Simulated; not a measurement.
```xyz
9
charge 0, multiplicity 1
C     0.7494   -1.2595    1.1752
O     0.5264   -0.0457    1.8534
Si   -0.6825    0.9849    1.4382
H    -0.1198   -1.9243    1.2443
H     1.6029   -1.7579    1.6375
H     0.9770   -1.0924    0.1157
H    -0.5930    2.1337    2.3679
H    -2.0116    0.3218    1.5603
H    -0.5283    1.4453    0.0291
```

What structure does this define?

Formula CH₆OSi. This geometry has Cs symmetry. Coordination: 1 C tetrahedral; 1 O bent; 1 Si tetrahedral.

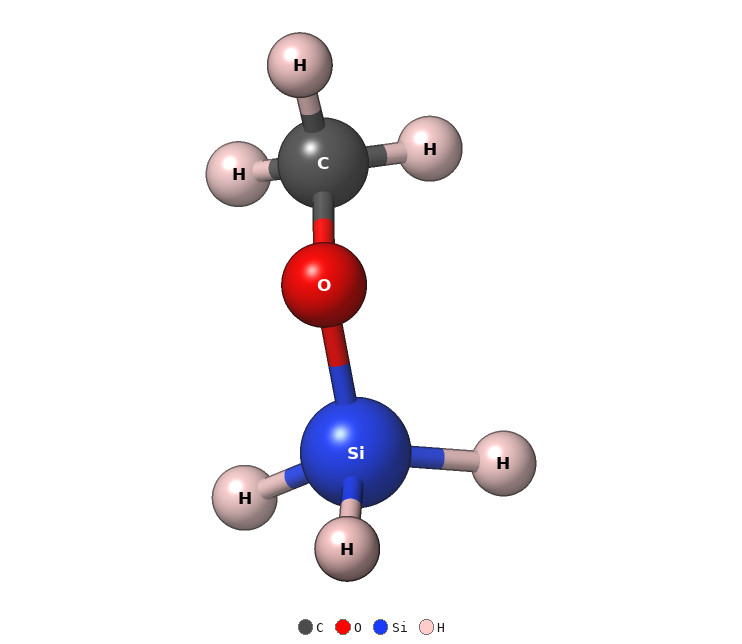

Figure made from data computed with an electronic-structure code.

The run behind this (9 atoms in its input) took 3 s (wall time) on 2 threads of AMD EPYC 7R13. The host was shared, and the program was a development build.
